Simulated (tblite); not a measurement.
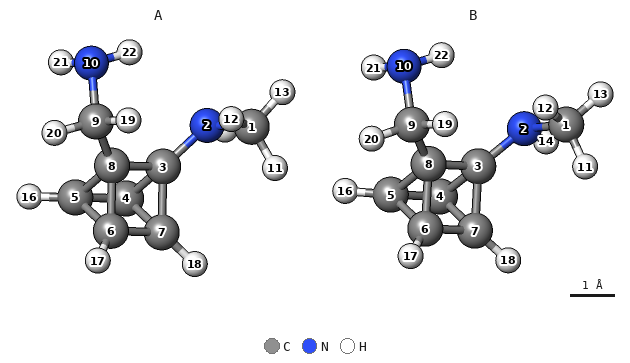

Two geometries of C8H12N2, drawn at one scale. One is the start of a relaxation, the other its converged end. The picture is a ball-and-stick view, seen at a tilt.

Method: GFN2-xTB geometry optimisation, gas phase in tblite 0.8.0. 

> Which of the two is the end point?

Structure A is the relaxed one. The energy falls by 31.7 kJ/mol in 80 geometry steps. The atom that moves furthest after the best rigid fit is an H atom (0.31 Å). Largest moves by element: H 0.31 Å, N 0.12 Å, C 0.08 Å. Some distances before and after: C–C 1.486 → 1.556 Å, C–C 1.502 → 1.539 Å, C–C 1.491 → 1.523 Å, C–C 1.474 → 1.500 Å. Bond angles that change, for instance: C–C–C 126.8° → 133.1°, N–C–C 134.0° → 128.8°, N–C–C 126.5° → 131.2°. Cost: 0.6 s on 1 thread of Arm Neoverse V1, with other jobs on the host.
